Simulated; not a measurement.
# K on Ir(111): change of the work function, part 2 of 3

Wanted: Δφ(θ) for K/Ir(111), starting from the fcc site.

Plane-wave DFT, PBE, built-in PAW.

So far, work function, upper face (eV): step 2 (the clean slab) 5.49.

**3. The covered slab, k-mesh 4×4×1, coverage 0.111 ML**

System of this step: KIr36 (K/Ir(111)). The cell holds 37 atoms: 36 Ir and 1 K. Its edges and angles: a = 8.146 Å, b = 8.146 Å, c = 27.813 Å, α = 90.0°, β = 90.0°, γ = 60.0°. Vacuum lies along c.

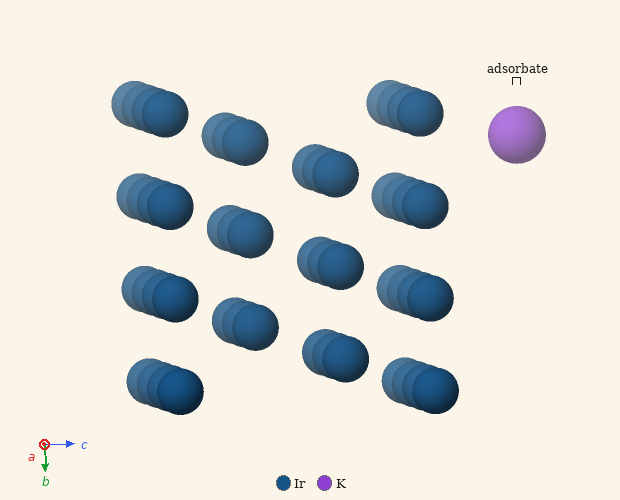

The cell of this step (iridium blue, potassium purple). Some periodic images of atoms are drawn too.

The clean slab as it ended is repeated in the plane and the adsorbate is set on one face; the cell's size fixes the coverage, and the k-mesh shrinks with it to keep the sampling density about even. Adsorbate and upper layers relax, since the dipole depends on the height.

File input.yaml:

```yaml
crystal:
  lattice:
    - [8.1458701194, 0.0, 0.0]
    - [4.0729350597, 7.0545304593, 0.0]
    - [0.0, 0.0, 27.8128080558]
  atoms:
    - { symbol: Ir, position: [0.0, 0.0, 0.3235919215] }
    - { symbol: Ir, position: [0.1111111111, 0.1111111111, 0.4033042982] }
    - { symbol: Ir, position: [0.2222222222, 0.2222222222, 0.4829238796] }
    - { symbol: Ir, position: [0.0, 0.0, 0.5621612478] }
    - { symbol: Ir, position: [0.0, 0.3333333333, 0.3235919215] }
    - { symbol: Ir, position: [0.1111111111, 0.4444444444, 0.4033042982] }
    - { symbol: Ir, position: [0.2222222222, 0.5555555556, 0.4829238796] }
    - { symbol: Ir, position: [0.0, 0.3333333333, 0.5621612478] }
    - { symbol: Ir, position: [0.0, 0.6666666667, 0.3235919215] }
    - { symbol: Ir, position: [0.1111111111, 0.7777777778, 0.4033042982] }
    - { symbol: Ir, position: [0.2222222222, 0.8888888889, 0.4829238796] }
    - { symbol: Ir, position: [0.0, 0.6666666667, 0.5621612478] }
    - { symbol: Ir, position: [0.3333333333, 0.0, 0.3235919215] }
    - { symbol: Ir, position: [0.4444444444, 0.1111111111, 0.4033042982] }
    - { symbol: Ir, position: [0.5555555556, 0.2222222222, 0.4829238796] }
    - { symbol: Ir, position: [0.3333333333, 0.0, 0.5621612478] }
    - { symbol: Ir, position: [0.3333333333, 0.3333333333, 0.3235919215] }
    - { symbol: Ir, position: [0.4444444444, 0.4444444444, 0.4033042982] }
    - { symbol: Ir, position: [0.5555555556, 0.5555555556, 0.4829238796] }
    - { symbol: Ir, position: [0.3333333333, 0.3333333333, 0.5621612478] }
    - { symbol: Ir, position: [0.3333333333, 0.6666666667, 0.3235919215] }
    - { symbol: Ir, position: [0.4444444444, 0.7777777778, 0.4033042982] }
    - { symbol: Ir, position: [0.5555555556, 0.8888888889, 0.4829238796] }
    - { symbol: Ir, position: [0.3333333333, 0.6666666667, 0.5621612478] }
    - { symbol: Ir, position: [0.6666666667, 0.0, 0.3235919215] }
    - { symbol: Ir, position: [0.7777777778, 0.1111111111, 0.4033042982] }
    - { symbol: Ir, position: [0.8888888889, 0.2222222222, 0.4829238796] }
    - { symbol: Ir, position: [0.6666666667, 0.0, 0.5621612478] }
    - { symbol: Ir, position: [0.6666666667, 0.3333333333, 0.3235919215] }
    - { symbol: Ir, position: [0.7777777778, 0.4444444444, 0.4033042982] }
    - { symbol: Ir, position: [0.8888888889, 0.5555555556, 0.4829238796] }
    - { symbol: Ir, position: [0.6666666667, 0.3333333333, 0.5621612478] }
    - { symbol: Ir, position: [0.6666666667, 0.6666666667, 0.3235919215] }
    - { symbol: Ir, position: [0.7777777778, 0.7777777778, 0.4033042982] }
    - { symbol: Ir, position: [0.8888888889, 0.8888888889, 0.4829238796] }
    - { symbol: Ir, position: [0.6666666667, 0.6666666667, 0.5621612478] }
    - { symbol: K, position: [0.1111111111, 0.1111111111, 0.6764080785] }
kpoints:
  mp_grid: { grid: [4, 4, 1] }
hamiltonian:
  xc: pbe
scf:
  occupations: { method: fermi_dirac, width: 0.1 }
  convergence: { dr2_threshold: 1.0e-08 }
efield:
  axis: 3
  dipole_correction: true
  ramp_position: 0.97
  ramp_width: 0.06
relax:
  f_tol: 0.02
  max_steps: 60
  constraints:
    - { sites: [0, 1, 4, 5, 8, 9, 12, 13, 16, 17, 20, 21, 24, 25, 28, 29, 32, 33] }
output:
  write_potential: true
  write_density: true
  volumetric_format: npy
```

Run with:

```console
$ dft run input.yaml --threads 4 --pin off --max-ram 16384MiB --backend cpu --events-out ev --progress --plain --runs-dir out
```

Numbers of over 12 decimals in the logs are rounded to 6 here.

The log of the run:

```text
[...]
Crystal: 37 atoms, lattice volume = 1598.271 Å³
Basis set: ecut = 420 eV, 31239 PW (Γ), exchange–correlation on 120×120×384 points (8 copies of the dense FFT grid, shifted against one another)
Bands: 373, of which v1, the nominal top of the filled ones, is band 311 counted from 1 (310 counted from 0)
Symmetry: 6 space group operations
[...]
k-points: 4 of 16 (time reversal used)
[...]
SCF iter   1: F=—  HF=-431195.358268 eV  |F-HF|=—  |Δ(HF+E_count)|=         —  Δρ=8.34e-3  dr2=1.26e1  ethr=1.77e-3  p=1.161 e·Å  D=1.31e-1 V/Å  ΔV_dip=-3.66 eV  dr2_dipole=2.39e0  V_vac-E_F(+/−)=1.45/5.11 eV  ⟨swp⟩=7.2  Hψ=6101  notcnv=0  defer=37
[...]
SCF iter  10: F=-431195.185786 eV  HF=-431195.185786 eV  |F-HF|=2.44e-8  |Δ(HF+E_count)|=   6.68e-8  Δρ=3.56e-7  dr2=2.45e-9  ethr=1.61e-12  p=1.231 e·Å  D=1.39e-1 V/Å  ΔV_dip=-3.87 eV  dr2_dipole=1.50e-10  V_vac-E_F(+/−)=1.63/5.51 eV  ⟨swp⟩=10.2  Hψ=10460  notcnv=0
SCF 1 converged in 10 iterations: F = -431195.185786 eV  dr2 = 2.45e-9
[...]
relax step   1: F+E_penalty+E_count = -431195.18578618 eV  Δ(F+E_penalty+E_count) = +0.000e0 eV  max|allowed force component| = 6.590e-1 eV/Å  Δτ_max = 0.0000 Å  (10 SCF iters, accepted)
[...]
SCF iter   9: F=-431195.248256 eV  HF=-431195.248256 eV  |F-HF|=7.04e-9  |Δ(HF+E_count)|=   5.16e-8  Δρ=3.52e-7  dr2=3.13e-9  ethr=1.61e-12  p=1.160 e·Å  D=1.31e-1 V/Å  ΔV_dip=-3.65 eV  dr2_dipole=3.93e-11  V_vac-E_F(+/−)=1.85/5.51 eV  ⟨swp⟩=10.0  Hψ=10460  notcnv=0
SCF 2 converged in 9 iterations: F = -431195.248256 eV  dr2 = 3.13e-9
[...]
relax step   2: F+E_penalty+E_count = -431195.24825574 eV  Δ(F+E_penalty+E_count) = -6.247e-2 eV  max|allowed force component| = 4.413e-1 eV/Å  Δτ_max = 0.1124 Å  (9 SCF iters, accepted)
SCF iter   1: F=—  HF=-431195.293277 eV  |F-HF|=—  |Δ(HF+E_count)|=         —  Δρ=1.58e-3  dr2=1.58e-1  ethr=1.25e-3  p=1.160 e·Å  D=1.31e-1 V/Å  ΔV_dip=-3.65 eV  dr2_dipole=3.95e-2  V_vac-E_F(+/−)=1.86/5.51 eV  ⟨swp⟩=5.0  Hψ=2854  notcnv=0  defer=60
[...]
SCF iter   9: F=-431195.290753 eV  HF=-431195.290753 eV  |F-HF|=2.74e-9  |Δ(HF+E_count)|=   7.56e-8  Δρ=4.85e-7  dr2=9.82e-9  ethr=1.61e-12  p=1.050 e·Å  D=1.19e-1 V/Å  ΔV_dip=-3.31 eV  dr2_dipole=5.29e-11  V_vac-E_F(+/−)=2.20/5.50 eV  ⟨swp⟩=10.2  Hψ=10620  notcnv=0
SCF 3 converged in 9 iterations: F = -431195.290753 eV  dr2 = 9.82e-9
[...]
relax step   3: F+E_penalty+E_count = -431195.29075267 eV  Δ(F+E_penalty+E_count) = -4.250e-2 eV  max|allowed force component| = 8.313e-2 eV/Å  Δτ_max = 0.1950 Å  (9 SCF iters, accepted)
SCF iter   1: F=—  HF=-431195.289232 eV  |F-HF|=—  |Δ(HF+E_count)|=         —  Δρ=3.00e-4  dr2=9.73e-3  ethr=6.49e-6  p=1.050 e·Å  D=1.19e-1 V/Å  ΔV_dip=-3.31 eV  dr2_dipole=3.49e-3  V_vac-E_F(+/−)=2.20/5.50 eV  ⟨swp⟩=3.2  Hψ=2852  notcnv=0  defer=63
[...]
SCF iter   8: F=-431195.292231 eV  HF=-431195.292231 eV  |F-HF|=8.73e-10  |Δ(HF+E_count)|=   2.10e-8  Δρ=2.24e-7  dr2=1.91e-9  ethr=1.61e-12  p=1.068 e·Å  D=1.21e-1 V/Å  ΔV_dip=-3.36 eV  dr2_dipole=5.43e-11  V_vac-E_F(+/−)=2.14/5.50 eV  ⟨swp⟩=9.0  Hψ=9402  notcnv=0
SCF 4 converged in 8 iterations: F = -431195.292231 eV  dr2 = 1.91e-9
relax step   4: F+E_penalty+E_count = -431195.29223058 eV  Δ(F+E_penalty+E_count) = -1.478e-3 eV  max|allowed force component| = 1.601e-2 eV/Å  Δτ_max = 0.0310 Å  (8 SCF iters, accepted)
NSCF: frozen V_eff on 4 k-points
[...]
SCF converged after 8 iterations
Free energy (F): -431195.292231 eV
[...]
Internal energy: -431194.056831 eV  (E = F + TS)
E sigma→0 (E₀):  -431194.674531 eV
Entropy (-TS):   -1.235400 eV (-33.389 meV/atom)
Fermi energy:    5.781574 eV
Dipole field:    D = 0.120947 V/Å  (p = 1.068280 e·Å, saw-weighted, corrected)
Work function:   Φ+ = 2.1395 eV   Φ− = 5.5034 eV
[...]
--- Forces (eV/Å), atoms counted from 1 ---
  atom   1  Ir     0.00119956     0.00069257     0.15064319
  atom   2  Ir     0.00000000     0.00000000    -0.11651702
  atom   3  Ir     0.00289139     0.00166934    -0.00418679
  atom   4  Ir     0.00923594     0.00533237     0.00666500
  atom   5  Ir     0.00000000    -0.00138513     0.15064319
  atom   6  Ir     0.00853713     0.00424918    -0.15669119
  atom   7  Ir    -0.00070250     0.00040559     0.00160047
  atom   8  Ir     0.00000000    -0.01066475     0.00666500
  atom   9  Ir    -0.00688583     0.00397554     0.16408680
  atom  10  Ir     0.00058867    -0.00951796    -0.15669119
  atom  11  Ir     0.00000000    -0.00333869    -0.00418679
  atom  12  Ir     0.00137072    -0.00079138     0.00111830
  atom  13  Ir    -0.00119956     0.00069257     0.15064319
  atom  14  Ir     0.00794846     0.00526878    -0.15669119
  atom  15  Ir     0.00000000    -0.00081117     0.00160047
  atom  16  Ir    -0.00923594     0.00533237     0.00666500
  atom  17  Ir     0.00089558     0.00051706     0.13967331
  atom  18  Ir    -0.00000000     0.00000000    -0.11150164
  atom  19  Ir     0.00070250     0.00040559     0.00160047
  atom  20  Ir    -0.00456351    -0.00263475     0.00099161
  atom  21  Ir     0.00000000    -0.00103412     0.13967331
  atom  22  Ir    -0.00058867    -0.00951796    -0.15669119
  atom  23  Ir     0.00391306    -0.00225920    -0.00049470
  atom  24  Ir     0.00000000     0.00526949     0.00099161
  atom  25  Ir     0.00000000    -0.00795108     0.16408680
  atom  26  Ir    -0.00794846     0.00526878    -0.15669119
  atom  27  Ir    -0.00289139     0.00166934    -0.00418679
  atom  28  Ir     0.00000000     0.00158277     0.00111830
  atom  29  Ir    -0.00089558     0.00051706     0.13967331
  atom  30  Ir    -0.00853713     0.00424918    -0.15669119
  atom  31  Ir     0.00000000     0.00451841    -0.00049470
  atom  32  Ir     0.00456351    -0.00263475     0.00099161
  atom  33  Ir     0.00688583     0.00397554     0.16408680
  atom  34  Ir    -0.00000000     0.00000000    -0.19612211
  atom  35  Ir    -0.00391306    -0.00225920    -0.00049470
  atom  36  Ir    -0.00137072    -0.00079138     0.00111830
  atom  37  K      0.00000000    -0.00000000    -0.01601330
  max |Σ_I F_I| component: 9.62e-6 eV/Å
--- Band table (eV) ---
  k-point 0: bands = [... 307 lower, 5.5205, 5.5838, 5.5838, 5.7661, 5.7837, 5.7914, 5.7914, 5.7954, ... 58 higher]
  k-point 1: bands = [... 307 lower, 5.4335, 5.6939, 5.6940, 5.8501, 5.8608, 5.8773, 5.8942, 6.0189, ... 58 higher]
  k-point 2: bands = [... 307 lower, 5.5103, 5.7572, 5.7780, 5.8582, 5.8808, 5.8891, 5.8956, 5.9002, ... 58 higher]
  k-point 3: bands = [... 307 lower, 5.5734, 5.7673, 5.7929, 5.8361, 5.9618, 6.0518, 6.0633, 6.1418, ... 58 higher]
--- Relaxed structure (4 steps of the walk, 4 accepted, 0 SCFs on fresh bases) ---
  F+E_penalty+E_count = -431195.29223058 eV   max|allowed force component| = 1.601e-2 eV/Å
  atoms:
    - { symbol: Ir, position: [1.1111113280699722e-11, 1.1111113280699718e-11, 0.323592] }
    - { symbol: Ir, position: [0.111111, 0.111111, 0.403304] }
    - { symbol: Ir, position: [0.222159, 0.222159, 0.483063] }
    - { symbol: Ir, position: [-0.000830292, -0.000830292, 0.562216] }
    - { symbol: Ir, position: [1.1111084274872951e-11, 0.333333, 0.323592] }
    - { symbol: Ir, position: [0.111111, 0.444444, 0.403304] }
    - { symbol: Ir, position: [0.222357, 0.555488, 0.483161] }
    - { symbol: Ir, position: [-0.000830292, 0.334994, 0.562216] }
    - { symbol: Ir, position: [-2.2222224060897133e-11, 0.666667, 0.323592] }
    - { symbol: Ir, position: [0.111111, 0.777778, 0.403304] }
    - { symbol: Ir, position: [0.222159, 0.889016, 0.483063] }
    - { symbol: Ir, position: [-6.562966824907868e-5, 0.666699, 0.562449] }
    - { symbol: Ir, position: [0.333333, 1.1111113280699718e-11, 0.323592] }
    - { symbol: Ir, position: [0.444444, 0.111111, 0.403304] }
    - { symbol: Ir, position: [0.555488, 0.222357, 0.483161] }
    - { symbol: Ir, position: [0.334994, -0.000830292, 0.562216] }
    - { symbol: Ir, position: [0.333333, 0.333333, 0.323592] }
    - { symbol: Ir, position: [0.444444, 0.444444, 0.403304] }
    - { symbol: Ir, position: [0.555488, 0.555488, 0.483161] }
    - { symbol: Ir, position: [0.333302, 0.333302, 0.562619] }
    - { symbol: Ir, position: [0.333333, 0.666667, 0.323592] }
    - { symbol: Ir, position: [0.444444, 0.777778, 0.403304] }
    - { symbol: Ir, position: [0.555828, 0.888753, 0.482929] }
    - { symbol: Ir, position: [0.333302, 0.666729, 0.562619] }
    - { symbol: Ir, position: [0.666667, -2.2222204306928896e-11, 0.323592] }
    - { symbol: Ir, position: [0.777778, 0.111111, 0.403304] }
    - { symbol: Ir, position: [0.889016, 0.222159, 0.483063] }
    - { symbol: Ir, position: [0.666699, -6.562966824904424e-5, 0.562449] }
    - { symbol: Ir, position: [0.666667, 0.333333, 0.323592] }
    - { symbol: Ir, position: [0.777778, 0.444444, 0.403304] }
    - { symbol: Ir, position: [0.888753, 0.555828, 0.482929] }
    - { symbol: Ir, position: [0.666729, 0.333302, 0.562619] }
    - { symbol: Ir, position: [0.666667, 0.666667, 0.323592] }
    - { symbol: Ir, position: [0.777778, 0.777778, 0.403304] }
    - { symbol: Ir, position: [0.888753, 0.888753, 0.482929] }
    - { symbol: Ir, position: [0.666699, 0.666699, 0.562449] }
    - { symbol: K, position: [0.111111, 0.111111, 0.666467] }
```

Wall time 14 min (4 threads of Arm Neoverse N1, shared host); peak memory 9.9 GiB.

Step by step:

| step | energy less that of the first step (eV) | largest force component (eV/Å) |
| --- | --- | --- |
| 1 | 0.0000 | 0.6590 |
| 2 | -0.0625 | 0.4413 |
| 3 | -0.1050 | 0.0831 |
| 4 | -0.1064 | 0.0160 |

The run keeps the 6 symmetry operations that it works with, so distortions that break them were not tested.

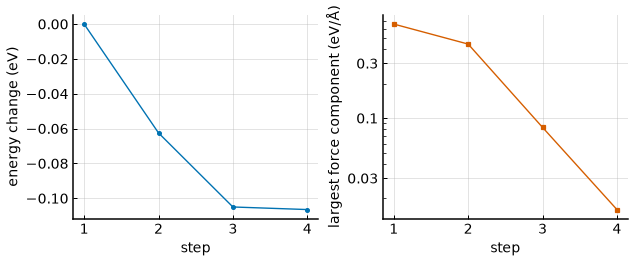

Energy and largest force along the relaxation.

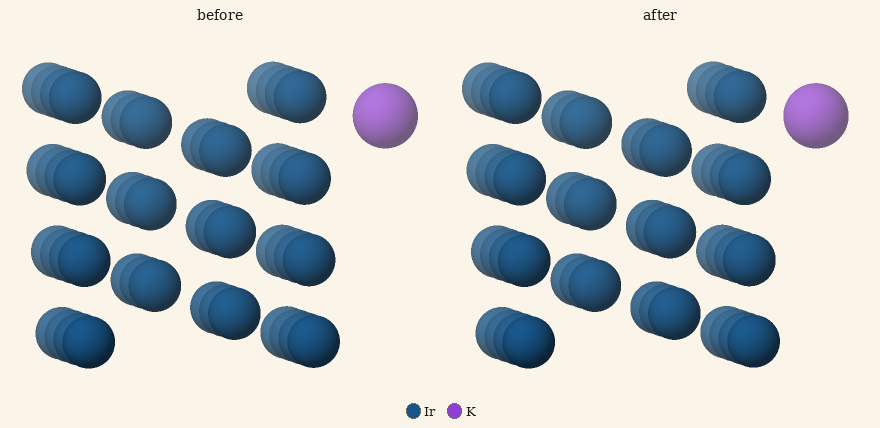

The structure before and after the relaxation, drawn at the same scale.

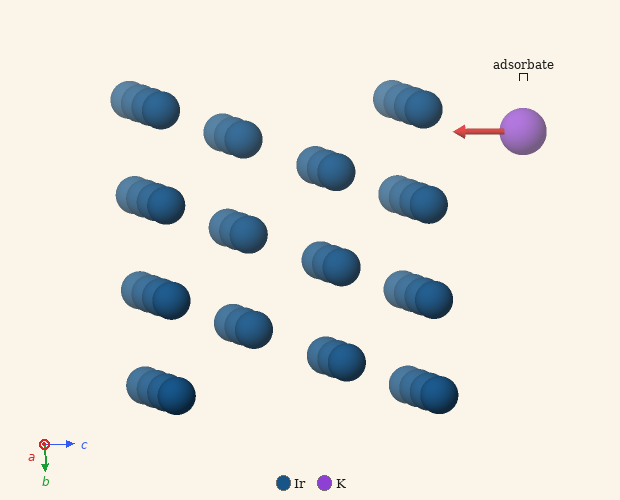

Displacements in the relaxation, exaggerated; the longest in the cell stands for 0.28 Å. Some periodic images of atoms are drawn too.

The atoms that moved most (Å):

| atom | dx | dy | dz | length |
| --- | --- | --- | --- | --- |
| K37 | 0.000 | 0.000 | -0.276 | 0.276 |
| Ir20 | 0.000 | 0.000 | 0.013 | 0.013 |
| Ir24 | 0.000 | 0.000 | 0.013 | 0.013 |
| Ir32 | 0.000 | 0.000 | 0.013 | 0.013 |
| Ir4 | -0.010 | -0.006 | 0.002 | 0.012 |
| Ir16 | 0.010 | -0.006 | 0.002 | 0.012 |
| Ir8 | 0.000 | 0.012 | 0.002 | 0.012 |
| Ir12 | 0.000 | 0.000 | 0.008 | 0.008 |

The relaxed structure:

```xyz
37
Lattice="8.1459 0.0000 0.0000 4.0729 7.0545 0.0000 0.0000 0.0000 27.8128" Properties=species:S:1:pos:R:3
Ir    0.0000    0.0000    9.0000
Ir    1.3576    0.7838   11.2170
Ir    2.7145    1.5672   13.4353
Ir   -0.0101   -0.0059   15.6368
Ir    1.3576    2.3515    9.0000
Ir    2.7153    3.1353   11.2170
Ir    4.0738    3.9187   13.4381
Ir    1.3576    2.3632   15.6368
Ir    2.7153    4.7030    9.0000
Ir    4.0729    5.4869   11.2170
Ir    5.4306    6.2716   13.4353
Ir    2.7149    4.7033   15.6433
Ir    2.7153    0.0000    9.0000
Ir    4.0729    0.7838   11.2170
Ir    5.4306    1.5686   13.4381
Ir    2.7254   -0.0059   15.6368
Ir    4.0729    2.3515    9.0000
Ir    5.4306    3.1353   11.2170
Ir    6.7874    3.9187   13.4381
Ir    4.0726    2.3513   15.6480
Ir    5.4306    4.7030    9.0000
Ir    6.7882    5.4869   11.2170
Ir    8.1475    6.2697   13.4316
Ir    5.4306    4.7035   15.6480
Ir    5.4306    0.0000    9.0000
Ir    6.7882    0.7838   11.2170
Ir    8.1466    1.5672   13.4353
Ir    5.4306   -0.0005   15.6433
Ir    6.7882    2.3515    9.0000
Ir    8.1459    3.1353   11.2170
Ir    9.5035    3.9211   13.4316
Ir    6.7886    2.3513   15.6480
Ir    8.1459    4.7030    9.0000
Ir    9.5035    5.4869   11.2170
Ir   10.8595    6.2697   13.4316
Ir    8.1463    4.7033   15.6433
K     1.3576    0.7838   18.5363
```

Numbers from this step:

```yaml
energy_at_zero_smearing: -431194.6745 eV
work_function_upper_face: 2.139 eV
work_function_lower_face: 5.503 eV
dipole_along_the_normal: 1.068 e·Å
step_between_the_vacuum_levels: -3.364 eV
```

Running mean over 2.217 Å of the planar mean; the ramp of the sawtooth is left out. The electron's electrostatic potential energy less the Fermi level by z:

| z (Å) | electron's electrostatic potential energy less the Fermi level (eV) |
| --- | --- |
| 4 | 5.50 |
| 5 | 5.50 |
| 6 | 5.43 |
| 7 | 4.27 |
| 8 | -5.49 |
| 9 | -12.7 |
| 10 | -13.3 |
| 11 | -13.5 |
| 12 | -13.6 |
| 13 | -13.6 |
| 14 | -13.5 |
| 15 | -13.3 |
| 16 | -11.8 |
| 17 | -1.67 |
| 18 | 2.35 |
| 19 | 1.68 |
| 20 | 1.95 |
| 21 | 2.13 |
| 22 | 2.14 |
| 23 | 2.14 |
| 24 | 2.14 |

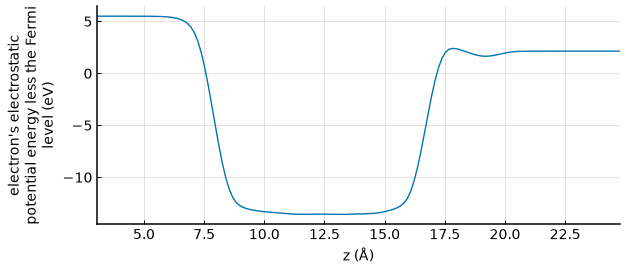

Electron's electrostatic potential energy less the Fermi level against z.

The relaxation took 4 steps and lowered the energy by 0.11 eV; the largest force on the free atoms ends at 0.016 eV/Å.

The covered face has 2.14 eV, -3.35 eV against the clean one; the bare back face has moved by +0.01 eV, a measure of how thin the slab is.

(Continued in part 3 of 3.)

[Logs are printed without paths, hosts, clocks, repeated set-up lines and the standing remarks that a program may print on its own settings, such as how far it seeks lower states.]

[Hosts, paths, dates, database ids (printed as entryN), source tags and the programs' standing remarks are cut or masked in the printed files.]

[Maps of the electrostatic potential energy from the program leave out the sawtooth potential of an applied field or a dipole correction, so their vacuum need not be flat; planar profiles and work functions include it.]
